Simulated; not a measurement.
# CO2 (CO2-V): the cost of one run

Computed with an electronic-structure code (DFT PBE+D3(BJ), scalar-relativistic, plane waves, PAW, unless a step's input says otherwise).

**1. The starting structure**

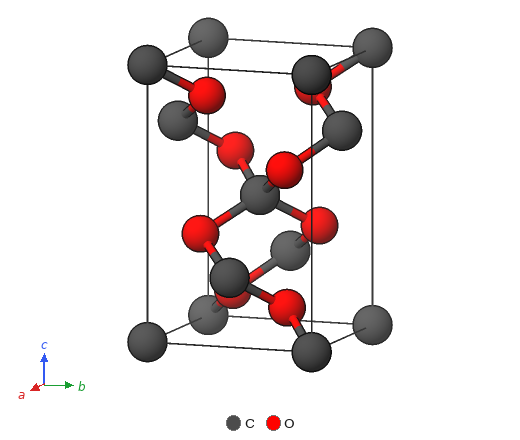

The starting structure, seen slightly off an axis (carbon dark grey, oxygen red). Atoms on the faces are drawn again on the opposite ones. The cell drawn here is the conventional one.

As a file:

```cif
data_structure
_symmetry_space_group_name_H-M 'P 1'
_symmetry_Int_Tables_number 1
_cell_length_a 3.8676
_cell_length_b 3.8676
_cell_length_c 3.8676
_cell_angle_alpha 124.256
_cell_angle_beta 124.256
_cell_angle_gamma 82.774
_cell_volume 37.95
loop_
_atom_site_label
_atom_site_type_symbol
_atom_site_fract_x
_atom_site_fract_y
_atom_site_fract_z
_atom_site_occupancy
C1 C 0.00000 0.00000 0.00000 1
C2 C 0.75000 0.25000 0.50000 1
O1 O 0.37500 0.39500 0.52000 1
O2 O 0.60500 0.12500 0.98000 1
O3 O 0.87500 0.85500 0.48000 1
O4 O 0.14500 0.62500 0.02000 1
```

**2. Cell and atoms relaxed at 38.6 GPa**

input.yaml reads:

```yaml
crystal:
  lattice:
    - [-1.8081, 1.8081, 2.9017]
    - [1.8081, -1.8081, 2.9017]
    - [1.8081, 1.8081, -2.9017]
  atoms:
    - { symbol: C, position: [0.0, 0.0, 0.0] }
    - { symbol: C, position: [0.75, 0.25, 0.5] }
    - { symbol: O, position: [0.375, 0.395, 0.52] }
    - { symbol: O, position: [0.605, 0.125, 0.98] }
    - { symbol: O, position: [0.875, 0.855, 0.48] }
    - { symbol: O, position: [0.145, 0.625, 0.02] }
scf:
  occupations: { method: fixed }
output:
  forces: true
  stress: true
  eigenvalues: true
  write_density: true
  write_potential: true
  elf: true
  volumetric_format: npy
hamiltonian:
  xc: pbe
  dispersion: d3bj
basis:
  ecutwfc: 600
kpoints:
  mp_grid: { grid: [8, 8, 8] }
relax:
  f_tol: 0.002
  max_steps: 60
  cell: { stress_tol: 0.03, p_target: 38.6 }
```

Run with:

```
$ dft run input.yaml --threads 4 --pin off --max-ram 10240MiB --backend cpu --events-out ev --progress --plain --runs-dir out
```

What time and memory should one allow on 4 threads of Intel Xeon Platinum 8259CL at 2.50GHz (Skylake/Cascade Lake), shared host?

About 38 s, with a peak of 0.5 GiB.
